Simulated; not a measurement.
Nudged elastic band of C2H2FSi

System: C2H2FSi, multiplicity 2, SMILES C=C=[Si]F.
Method: UKS PBE0-D4/def2-SVP.

It belongs to a series of runs on one base structure; here: band between the two ends. Figures and captions count atoms from 1; the log counts them from 0 in places.

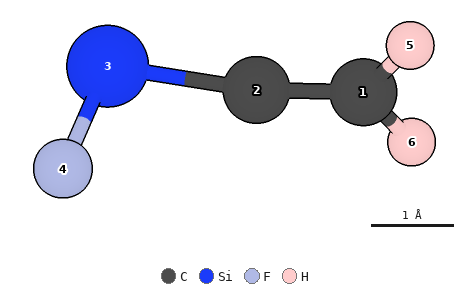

Fig. 1: The starting structure (ball-and-stick view, seen at a tilt; atoms are numbered from 1 in the order of the input).

The input:
```yaml
crystal:
  periodic: [false, false, false]
  atoms:
    - { symbol: C, position_ang: [-0.025063, 1.126237, 0.297694] }
    - { symbol: C, position_ang: [-0.187746, -0.117228, -0.072868] }
    - { symbol: Si, position_ang: [-0.691393, -1.830259, -0.563328] }
    - { symbol: F, position_ang: [0.793156, -2.535074, -0.588559] }
    - { symbol: H, position_ang: [-0.096487, 1.433411, 1.352161] }
    - { symbol: H, position_ang: [0.207524, 1.922902, -0.4251] }
magnetization:
  spin_polarized: true
  initial_magnetization: 1
basis:
  gaussian: { orbitals: def2-SVP }
hamiltonian:
  xc: pbe0
  dispersion: d4
neb:
  order_check: false
  images: 9
  f_tol: 0.03
  max_iterations: 52
  final_atoms:
    - { symbol: C, position_ang: [-0.05225755, 1.12598099, 0.29627993] }
    - { symbol: C, position_ang: [0.19224174, -0.12761445, 0.0157169] }
    - { symbol: Si, position_ang: [0.80251258, -1.8439428, -0.32051045] }
    - { symbol: F, position_ang: [-0.60689162, -2.51951421, -0.83014751] }
    - { symbol: H, position_ang: [-0.38563524, 1.4435797, 1.29595404] }
    - { symbol: H, position_ang: [0.05002108, 1.92149977, -0.45729291] }
  initial_path:
    images:
      - { positions_ang: [[-0.025063, 1.126237, 0.297694], [-0.187746, -0.117228, -0.072868], [-0.691393, -1.830259, -0.563328], [0.793156, -2.535074, -0.588559], [-0.096487, 1.433411, 1.352161], [0.207524, 1.922902, -0.4251]] }
      - { positions_ang: [[-0.02010171, 1.11960124, 0.2967435], [-0.0865828, -0.10121953, -0.11437718], [-0.65309087, -1.77570942, -0.615636], [0.7259901, -2.57657343, -0.51660629], [-0.06225114, 1.41138415, 1.35228388], [0.09602742, 1.92250601, -0.4024079]] }
      - { positions_ang: [[-0.01514041, 1.11296547, 0.295793], [0.01458039, -0.08521106, -0.15588637], [-0.61478874, -1.72115985, -0.667944], [0.65882421, -2.61807287, -0.44465359], [-0.02801528, 1.38935729, 1.35240676], [-0.01546916, 1.92211001, -0.37971581]] }
      - { positions_ang: [[-0.01017912, 1.10632971, 0.29484251], [0.11574359, -0.06920259, -0.19739555], [-0.57648661, -1.66661027, -0.720252], [0.59165831, -2.6595723, -0.37270088], [0.00622058, 1.36733044, 1.35252963], [-0.12696575, 1.92171402, -0.35702371]] }
      - { positions_ang: [[-0.00521782, 1.09969395, 0.29389201], [0.21690678, -0.05319413, -0.23890473], [-0.53818449, -1.61206069, -0.77256], [0.52449242, -2.70107173, -0.30074817], [0.04045644, 1.34530358, 1.35265251], [-0.23846233, 1.92131802, -0.33433162]] }
      - { positions_ang: [[-0.00025653, 1.09305818, 0.29294151], [0.31806998, -0.03718566, -0.28041392], [-0.49988236, -1.55751111, -0.824868], [0.45732652, -2.74257117, -0.22879546], [0.0746923, 1.32327673, 1.35277539], [-0.34995891, 1.92092203, -0.31163952]] }
      - { positions_ang: [[-0.01065673, 1.09964274, 0.2936092], [0.29290433, -0.05527142, -0.22118775], [-0.23940337, -1.61479745, -0.72399649], [0.24448289, -2.69795978, -0.34906587], [-0.01737321, 1.34733732, 1.34141112], [-0.26996291, 1.92103757, -0.3407702]] }
      - { positions_ang: [[-0.02105694, 1.1062273, 0.29427688], [0.26773868, -0.07335717, -0.16196159], [0.02107562, -1.67208379, -0.62312498], [0.03163926, -2.65334838, -0.46933628], [-0.10943872, 1.37139792, 1.33004685], [-0.18996691, 1.92115312, -0.36990088]] }
      - { positions_ang: [[-0.03145714, 1.11281187, 0.29494456], [0.24257304, -0.09144293, -0.10273543], [0.28155461, -1.72937013, -0.52225347], [-0.18120436, -2.60873699, -0.58960669], [-0.20150423, 1.39545851, 1.31868258], [-0.10997092, 1.92126867, -0.39903156]] }
      - { positions_ang: [[-0.04185734, 1.11939643, 0.29561225], [0.21740739, -0.10952869, -0.04350926], [0.5420336, -1.78665647, -0.42138196], [-0.39404799, -2.5641256, -0.7098771], [-0.29356974, 1.41951911, 1.30731831], [-0.02997492, 1.92138422, -0.42816223]] }
      - { positions_ang: [[-0.05225755, 1.12598099, 0.29627993], [0.19224174, -0.12761445, 0.0157169], [0.80251258, -1.8439428, -0.32051045], [-0.60689162, -2.51951421, -0.83014751], [-0.38563524, 1.4435797, 1.29595404], [0.05002108, 1.92149977, -0.45729291]] }
```

Command:
```bash
dft run input.yaml --threads 1 --pin off --max-ram 2048MiB --backend cpu --events-out ev --progress --plain --runs-dir out
```

Log:
```
Engine: dft, aarch64-unknown-linux-gnu
Functional definition: PBE0
  parameter a = 0.25
  parameter kappa = 0.804
  parameter beta = 0.06672455060314922
  exchange = (1 - a)*pbe_x(kappa = kappa, mu = beta*pi^2/3) + a*exact_x
  correlation = pbe_c(beta = beta)
749 factors; integrals over basis functions are off by at most 3.6e-4 eV
mean field evaluation 1: about -12675.1848 eV, gradient 3.8e1 eV
mean field evaluation 2: about -12635.7472 eV, gradient 7.8e1 eV
mean field evaluation 4: about -12683.4470 eV, gradient 1.1e1 eV
mean field evaluation 8: about -12684.1372 eV, gradient 4.3e-1 eV
mean field evaluation 16: about -12684.1628 eV, gradient 1.4e-2 eV
mean field evaluation 32: about -12683.9377 eV, gradient 1.8e0 eV
mean field -12684.16284811 eV, -466.1343870335 hartree, gradient 5.6e-5 eV, S^2 0.760790; 2 other end points of the search recorded, 0 dependent functions left out
the calculation of the forces begins
reference -12684.16287241 eV, -466.1343879268 hartree; 19, 18 occupied and 51, 52 virtual orbitals, 749 factors
749 factors; integrals over basis functions are off by at most 3.7e-4 eV
mean field evaluation 64: about -12684.1629 eV, gradient 2.7e-5 eV
mean field -12684.16292123 eV, -466.1343897206 hartree, gradient 2.7e-5 eV, S^2 0.760351; 2 other end points of the search recorded, 0 dependent functions left out
[... from here on the field's lines of each further geometry are left out, up to the last ...]
NEB iter   1: max|band force component| = 1.559e2 eV/Å  barrier→ = 28.7476 eV  barrier← = 28.7477 eV  Δτ_max = 0.1860 Å  (742 SCF iters)
NEB iter   2: max|band force component| = 9.760e1 eV/Å  barrier→ = 17.7945 eV  barrier← = 17.7946 eV  Δτ_max = 0.1980 Å  (471 SCF iters)
NEB iter   3: max|band force component| = 4.246e1 eV/Å  barrier→ = 8.0610 eV  barrier← = 8.0610 eV  Δτ_max = 0.1899 Å  (459 SCF iters)
NEB iter   4: max|band force component| = 1.878e1 eV/Å  barrier→ = 3.5135 eV  barrier← = 3.5135 eV  Δτ_max = 0.1980 Å  (425 SCF iters)
NEB iter   5: max|band force component| = 6.856e0 eV/Å  barrier→ = 1.5102 eV  barrier← = 1.5103 eV  Δτ_max = 0.2000 Å  (422 SCF iters)
NEB iter   6: max|band force component| = 5.365e0 eV/Å  barrier→ = 1.3560 eV  barrier← = 1.3560 eV  Δτ_max = 0.1967 Å  (424 SCF iters)
NEB iter   7: max|band force component| = 2.555e0 eV/Å  barrier→ = 0.2926 eV  barrier← = 0.2926 eV  Δτ_max = 0.1576 Å  (391 SCF iters)
NEB iter   8: max|band force component| = 1.853e0 eV/Å  barrier→ = 0.2323 eV  barrier← = 0.2323 eV  Δτ_max = 0.1186 Å  (380 SCF iters)
NEB iter   9: max|band force component| = 8.364e-1 eV/Å  barrier→ = 0.2258 eV  barrier← = 0.2259 eV  Δτ_max = 0.2000 Å  (364 SCF iters)
NEB iter  10: max|band force component| = 2.810e0 eV/Å  barrier→ = 0.8227 eV  barrier← = 0.8227 eV  Δτ_max = 0.1018 Å  (398 SCF iters)
NEB iter  11: max|band force component| = 1.173e0 eV/Å  barrier→ = 0.2390 eV  barrier← = 0.2390 eV  Δτ_max = 0.1675 Å  (373 SCF iters)
NEB iter  12: max|band force component| = 7.481e-1 eV/Å  barrier→ = 0.2256 eV  barrier← = 0.2257 eV  Δτ_max = 0.1877 Å  (377 SCF iters)
NEB iter  13: max|band force component| = 3.083e0 eV/Å  barrier→ = 0.8271 eV  barrier← = 0.8272 eV  Δτ_max = 0.1033 Å  (383 SCF iters)
NEB iter  14: max|band force component| = 1.328e0 eV/Å  barrier→ = 0.2154 eV  barrier← = 0.2154 eV  Δτ_max = 0.2000 Å  (361 SCF iters)
NEB iter  15: max|band force component| = 1.939e0 eV/Å  barrier→ = 0.2268 eV  barrier← = 0.2269 eV  Δτ_max = 0.0999 Å  (382 SCF iters)
NEB iter  16: max|band force component| = 1.771e0 eV/Å  barrier→ = 0.2210 eV  barrier← = 0.2211 eV  Δτ_max = 0.0504 Å  (371 SCF iters)
NEB iter  17: max|band force component| = 6.666e-1 eV/Å  barrier→ = 0.2203 eV  barrier← = 0.2204 eV  Δτ_max = 0.0998 Å  (362 SCF iters)
NEB iter  18: max|band force component| = 4.356e-1 eV/Å  barrier→ = 0.2199 eV  barrier← = 0.2199 eV  CI = image 5  Δτ_max = 0.0976 Å  (360 SCF iters)
NEB iter  19: max|band force component| = 4.414e0 eV/Å  barrier→ = 0.4205 eV  barrier← = 0.4205 eV  CI = image 1  Δτ_max = 0.0497 Å  (370 SCF iters)
NEB iter  20: max|band force component| = 1.381e0 eV/Å  barrier→ = 0.2199 eV  barrier← = 0.2200 eV  CI = image 5  Δτ_max = 0.0565 Å  (364 SCF iters)
NEB iter  21: max|band force component| = 3.313e-1 eV/Å  barrier→ = 0.2204 eV  barrier← = 0.2205 eV  CI = image 5  Δτ_max = 0.0111 Å  (370 SCF iters)
NEB iter  22: max|band force component| = 3.817e-2 eV/Å  barrier→ = 0.2203 eV  barrier← = 0.2203 eV  CI = image 5  Δτ_max = 0.0096 Å  (330 SCF iters)
NEB iter  23: max|band force component| = 5.625e-2 eV/Å  barrier→ = 0.2202 eV  barrier← = 0.2203 eV  CI = image 5  Δτ_max = 0.0048 Å  (292 SCF iters)
NEB iter  24: max|band force component| = 9.392e-2 eV/Å  barrier→ = 0.2202 eV  barrier← = 0.2203 eV  CI = image 5  Δτ_max = 0.0024 Å  (281 SCF iters)
the calculation of the forces begins
reference -12684.15803332 eV, -466.1342100934 hartree; 19, 18 occupied and 51, 52 virtual orbitals, 749 factors
749 factors; integrals over basis functions are off by at most 4.5e-4 eV
mean field evaluation 2176: about -12683.9415 eV, gradient 2.2e-2 eV
mean field -12683.94153794 eV, -466.1262540350 hartree, gradient 2.9e-5 eV, S^2 0.765332; 3 other end points of the search recorded, 0 dependent functions left out
the calculation of the forces begins
reference -12683.94156115 eV, -466.1262548879 hartree; 19, 18 occupied and 51, 52 virtual orbitals, 749 factors
NEB iter  25: max|band force component| = 1.922e-2 eV/Å  barrier→ = 0.2202 eV  barrier← = 0.2203 eV  CI = image 5  Δτ_max = 0.0000 Å  (697 SCF iters)
```

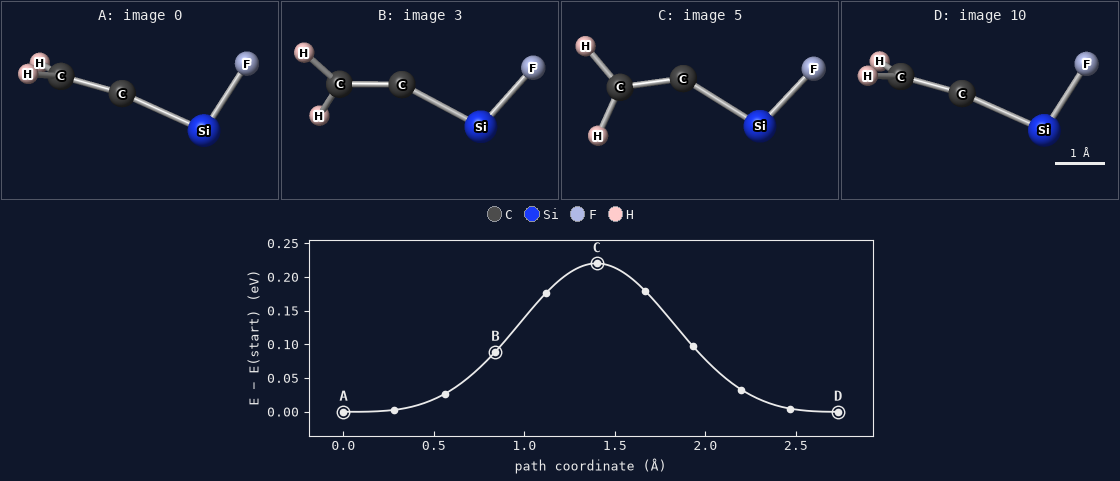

Fig. 2: Images of the last band (counted from 0; ball-and-stick, seen on its broad side) above the energy along the path; the line is a cubic interpolation that uses the forces. The highest image is number 5, 0.220 eV above the start and 0.220 eV above the end (the climbing image); start and end have the same energy. The path is 2.73 Å long. The band converged in 25 iterations.

```
Total energy: -12684.03422920 eV, -466.1296603758 hartree
Atom 0 at    -0.031315     1.118164     0.355151 Å, force    -0.001442    -0.001280     0.002291 eV/Å
Atom 1 at     0.108978    -0.186450     0.181853 Å, force     0.001259     0.001930    -0.000801 eV/Å
Atom 2 at    -0.222875    -1.496838    -1.085469 Å, force    -0.000759    -0.000331    -0.001668 eV/Å
Atom 3 at     0.329800    -2.835924    -0.325490 Å, force     0.000218    -0.001005     0.001025 eV/Å
Atom 4 at     0.288535     1.619849     1.281832 Å, force     0.000255     0.000332    -0.000457 eV/Å
Atom 5 at    -0.473133     1.781187    -0.407876 Å, force     0.000470     0.000354    -0.000390 eV/Å
Dipole moment:    -0.091720     0.452671    -0.038192 e Å
this run last wrote the band of iteration 25 to [file]
```

The last band as extended XYZ (Å, eV, eV/Å):
```
6
Properties=species:S:1:pos:R:3:forces:R:3 image=0 energy=-12684.25444
C    -0.0251    1.1262    0.2977    0.0028   0.0082   0.0099
C    -0.1877   -0.1172   -0.0729    0.0041  -0.0039  -0.0051
Si   -0.6914   -1.8303   -0.5633   -0.0029  -0.0004  -0.0023
F     0.7932   -2.5351   -0.5886    0.0000   0.0006   0.0019
H    -0.0965    1.4334    1.3522   -0.0003  -0.0005  -0.0015
H     0.2075    1.9229   -0.4251   -0.0037  -0.0040  -0.0028
6
Properties=species:S:1:pos:R:3:forces:R:3 image=1 energy=-12684.25173
C    -0.0272    1.1267    0.3143    0.0104   0.0067  -0.0165
C    -0.1671   -0.1349   -0.0057   -0.0107   0.0013   0.0096
Si   -0.6438   -1.7658   -0.7302    0.0019  -0.0174   0.0141
F     0.7524   -2.5995   -0.4947   -0.0041   0.0263  -0.0097
H    -0.0044    1.4601    1.3631   -0.0108  -0.0115  -0.0071
H     0.0900    1.9134   -0.4469    0.0133  -0.0055   0.0096
6
Properties=species:S:1:pos:R:3:forces:R:3 image=2 energy=-12684.22803
C    -0.0219    1.1319    0.3295   -0.0033   0.0013  -0.0018
C    -0.0846   -0.1539    0.0751   -0.0494   0.0049  -0.0332
Si   -0.5769   -1.6864   -0.8116   -0.0516  -0.0414   0.0567
F     0.6689   -2.6992   -0.4786    0.0536   0.0418  -0.0249
H     0.0762    1.5194    1.3548   -0.0185  -0.0213   0.0049
H    -0.0617    1.8882   -0.4691    0.0692   0.0148  -0.0018
6
Properties=species:S:1:pos:R:3:forces:R:3 image=3 energy=-12684.16554
C    -0.0221    1.1317    0.3421    0.0013   0.0074  -0.0123
C     0.0056   -0.1653    0.1196   -0.0693   0.0141  -0.0474
Si   -0.4762   -1.6075   -0.9073   -0.1295  -0.0692   0.1137
F     0.5667   -2.7776   -0.4344    0.1208   0.0429  -0.0610
H     0.1260    1.5596    1.3452   -0.0580  -0.0323   0.0203
H    -0.2000    1.8592   -0.4652    0.1348   0.0371  -0.0133
6
Properties=species:S:1:pos:R:3:forces:R:3 image=4 energy=-12684.07827
C    -0.0223    1.1248    0.3501    0.0056   0.0090  -0.0070
C     0.0763   -0.1782    0.1582   -0.0322   0.0060  -0.0211
Si   -0.3738   -1.5433   -0.9966   -0.1552  -0.0525   0.0918
F     0.4555   -2.8148   -0.3870    0.1263   0.0234  -0.0579
H     0.2173    1.5945    1.3165   -0.0687  -0.0234   0.0306
H    -0.3530    1.8170   -0.4412    0.1243   0.0375  -0.0364
6
Properties=species:S:1:pos:R:3:forces:R:3 image=5 energy=-12684.03421
C    -0.0313    1.1182    0.3552   -0.0014  -0.0013   0.0023
C     0.1090   -0.1865    0.1819    0.0013   0.0019  -0.0008
Si   -0.2229   -1.4968   -1.0855   -0.0008  -0.0003  -0.0017
F     0.3298   -2.8359   -0.3255    0.0002  -0.0010   0.0010
H     0.2885    1.6198    1.2818    0.0003   0.0003  -0.0005
H    -0.4731    1.7812   -0.4079    0.0005   0.0004  -0.0004
6
Properties=species:S:1:pos:R:3:forces:R:3 image=6 energy=-12684.07455
C    -0.0599    1.1194    0.3613   -0.0118   0.0038   0.0017
C     0.0550   -0.1822    0.1673    0.0141   0.0155  -0.0349
Si    0.1547   -1.4751   -1.1446    0.1820  -0.0045  -0.0040
F     0.0685   -2.8627   -0.2827   -0.1356  -0.0142   0.0168
H     0.1124    1.5820    1.3454    0.0767  -0.0044  -0.0100
H    -0.3307    1.8185   -0.4467   -0.1254   0.0038   0.0304
6
Properties=species:S:1:pos:R:3:forces:R:3 image=7 energy=-12684.15749
C    -0.0689    1.1278    0.3480   -0.0083   0.0079  -0.0092
C     0.0241   -0.1661    0.1229    0.0586   0.0241  -0.0521
Si    0.5273   -1.5377   -0.9873    0.1618  -0.0553   0.0916
F    -0.2657   -2.8330   -0.3768   -0.1386   0.0239  -0.0442
H    -0.1359    1.5451    1.3641    0.0688  -0.0258   0.0126
H    -0.0809    1.8638   -0.4709   -0.1422   0.0252   0.0012
6
Properties=species:S:1:pos:R:3:forces:R:3 image=8 energy=-12684.22162
C    -0.0700    1.1277    0.3412   -0.0075   0.0017  -0.0028
C     0.0757   -0.1512    0.0834    0.0561   0.0120  -0.0267
Si    0.7169   -1.6250   -0.8048    0.0659  -0.0456   0.0636
F    -0.4487   -2.7446   -0.5310   -0.0663   0.0410  -0.0319
H    -0.2585    1.5005    1.3594    0.0282  -0.0231   0.0052
H    -0.0154    1.8926   -0.4483   -0.0765   0.0141  -0.0075
6
Properties=species:S:1:pos:R:3:forces:R:3 image=9 energy=-12684.24963
C    -0.0619    1.1276    0.3134    0.0010  -0.0200  -0.0066
C     0.1425   -0.1410    0.0600    0.0222   0.0188  -0.0077
Si    0.8126   -1.7494   -0.5467    0.0108  -0.0161   0.0205
F    -0.5751   -2.6167   -0.6804   -0.0150   0.0166  -0.0110
H    -0.3811    1.4732    1.3081    0.0037   0.0013   0.0034
H     0.0630    1.9063   -0.4544   -0.0227  -0.0007   0.0014
6
Properties=species:S:1:pos:R:3:forces:R:3 image=10 energy=-12684.25450
C    -0.0523    1.1260    0.2963    0.0023   0.0064   0.0045
C     0.1922   -0.1276    0.0157    0.0020  -0.0127  -0.0029
Si    0.8025   -1.8439   -0.3205   -0.0126   0.0036  -0.0014
F    -0.6069   -2.5195   -0.8301    0.0099   0.0050   0.0032
H    -0.3856    1.4436    1.2960    0.0001  -0.0016  -0.0032
H     0.0500    1.9215   -0.4573   -0.0016  -0.0006  -0.0003
```

Results in brief:

| quantity | value |
| --- | --- |
| outcome | converged |
| highest image above the start | 0.220 eV |
| highest image above the end | 0.220 eV |
| hardware | 1 thread of Arm Neoverse N1, 98 GiB of memory available, shared host |
| wall time | 23 min |
| peak memory | 0.18 GiB |

Notes:

Whether the highest image is a saddle point, and of what order, was not checked.
